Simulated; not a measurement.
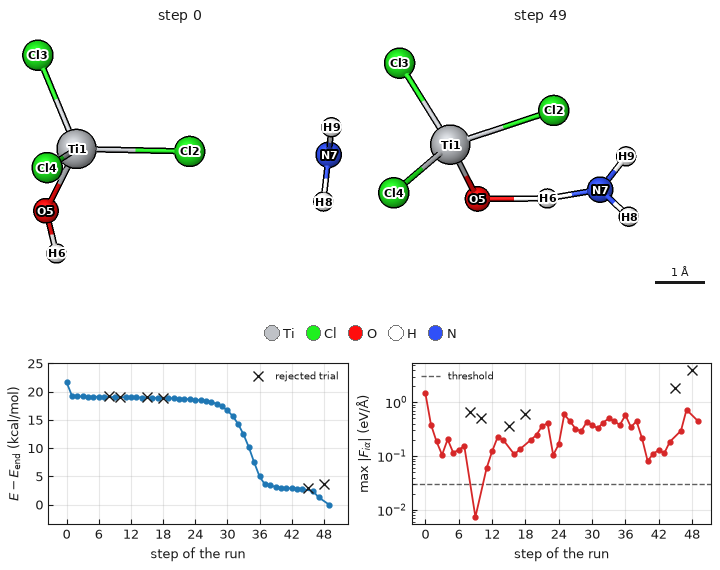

First and last geometry of a relaxation of TiNH$_{3}$OCl$_{3}$ (multiplicity 2), with the history of the run. A ball-and-stick model, seen from a free direction.

The run was meant to prepare an end point of a later path (reaction) calculation, from a guessed geometry; whether the relaxed structure still is that end point isn't judged here.

All numbers below come from an electronic-structure code, UKS PBE/def2-SVP.

The input:
```yaml
crystal:
  periodic: [false, false, false]
  atoms:
    - { symbol: Ti, position_ang: [0.023448, 0.021927, -0.004275] }
    - { symbol: Cl, position_ang: [0.061587, 0.074744, 2.318475] }
    - { symbol: Cl, position_ang: [2.047056, 0.060534, -0.830712] }
    - { symbol: Cl, position_ang: [-1.132785, 1.727094, -0.744688] }
    - { symbol: O, position_ang: [-0.760939, -1.462226, -0.491806] }
    - { symbol: H, position_ang: [-1.423325, -2.120162, -0.209092] }
    - { symbol: "N", position_ang: [0.299943, -0.332389, 5.212505] }
    - { symbol: H, position_ang: [-0.742824, -0.33323, 5.118045] }
    - { symbol: H, position_ang: [0.483139, 0.698507, 5.176748] }
magnetization:
  spin_polarized: true
  initial_magnetization: 1
basis:
  gaussian: { orbitals: def2-SVP }
hamiltonian:
  xc: pbe
relax:
  f_tol: 0.03
  max_steps: 50
output:
  orbitals: {}
```

Launched with:
```bash
dft run input.yaml --threads 4 --pin off --max-ram 5120MiB --backend cpu --events-out ev --progress --plain --runs-dir out
```

**What do the curves and the structures tell?**

The relaxation stopped without meeting its thresholds, so the last structure isn't shown to be converged. It used up its limit of 50 steps. After 43 accepted moves (49 points after the start) the energy has fallen by 21.7 kcal/mol. The largest force component goes from 1.5 to 0.45 eV/Å. The line search rejected the trial steps at points 8, 10, 15, 18, 45, 48 of the run, counted from 0. The forces were under the threshold at step 9 (counted from 0), but the run went on from there. The atom that moves furthest after the best rigid fit is H6 (2.94 Å). By element the largest moves are H 2.94 Å, N 1.95 Å, O 1.49 Å, Cl 1.34 Å, Ti 0.33 Å. Some distances before and after: H6–N7 5.963 → 1.107 Å, Ti1–N7 5.236 → 3.361 Å, O5–H6 0.975 → 1.430 Å, Cl2–N7 2.932 → 2.564 Å. New bonds form, among them: H6–N7 (5.96 → 1.11 Å). Bond angles that change, for instance: H8–N7–H9 99.9° → 113.3°, Cl2–Ti1–O5 107.8° → 95.9°, Cl3–Ti1–Cl4 110.3° → 115.4°. Among other motions, groups turn about Ti1–O5 by about 30°. Cost: 82 s on 4 threads of Intel(R) Xeon(R) 6975P-C (Granite Rapids) (shared host), peak memory 0.27 GiB.

```csv
step,"E − E(0), kcal/mol","largest force component, eV/Å",note
0,0.00,1.4562,
1,-2.39,0.3865,
2,-2.50,0.1873,
3,-2.53,0.1058,
4,-2.54,0.2051,
5,-2.57,0.1163,
6,-2.58,0.1307,
7,-2.59,0.1542,
8,-2.48,0.6616,rejected
9,-2.64,0.0074,
10,-2.54,0.5160,rejected
12,-2.67,0.1220,
14,-2.71,0.2006,
16,-2.75,0.1079,
18,-2.71,0.6007,rejected
20,-2.87,0.2480,
22,-2.94,0.4064,
24,-3.13,0.1662,
26,-3.32,0.4466,
28,-3.85,0.2873,
31,-5.99,0.3265,
33,-9.21,0.5027,
35,-14.19,0.3799,
37,-18.09,0.3458,
39,-18.54,0.2126,
41,-18.73,0.1106,
43,-18.82,0.1138,
45,-18.75,1.8210,rejected
47,-20.36,0.7271,
49,-21.68,0.4546,
```

Limits of the set-up: the start holds two separate molecules, 2.9 Å apart at their closest, whose relative position is a soft coordinate and is computed without a dispersion correction.
